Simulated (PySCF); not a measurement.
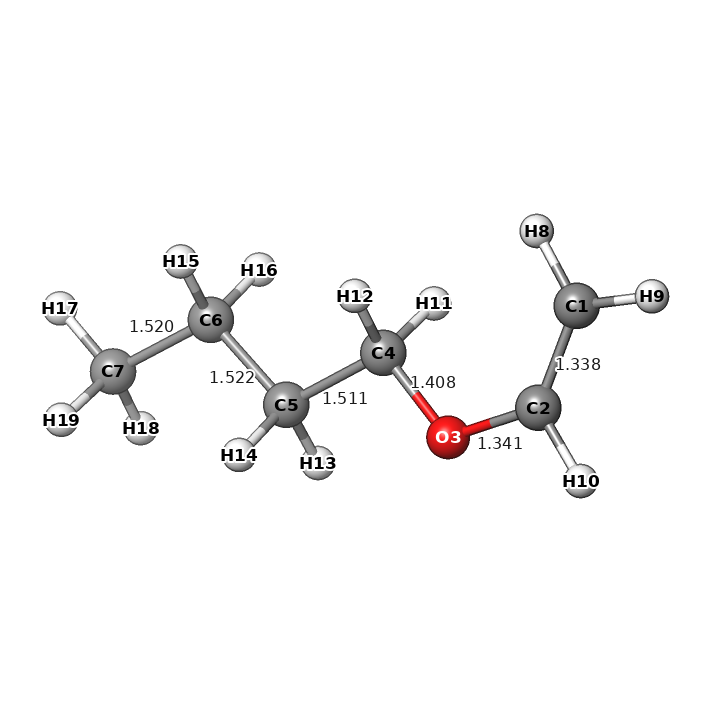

Bond lengths are marked in Å; every bond is drawn as one stick. The computed structure is the end point of a PBE0-D3(BJ)/def2-SVP optimisation. No frequency run is at hand to confirm it as a minimum.

Assign a bond order to each marked bond.

C1–C2 double; C2–O3 single; O3–C4 single; C4–C5 single; C5–C6 single; C6–C7 single.

Write the SMILES.

C=COCCCC

Time and hardware: the PBE0-D3(BJ)/def2-SVP geometry optimisation behind this (19 atoms in its input) needed 56 s (wall time) on one thread (processor not recorded).
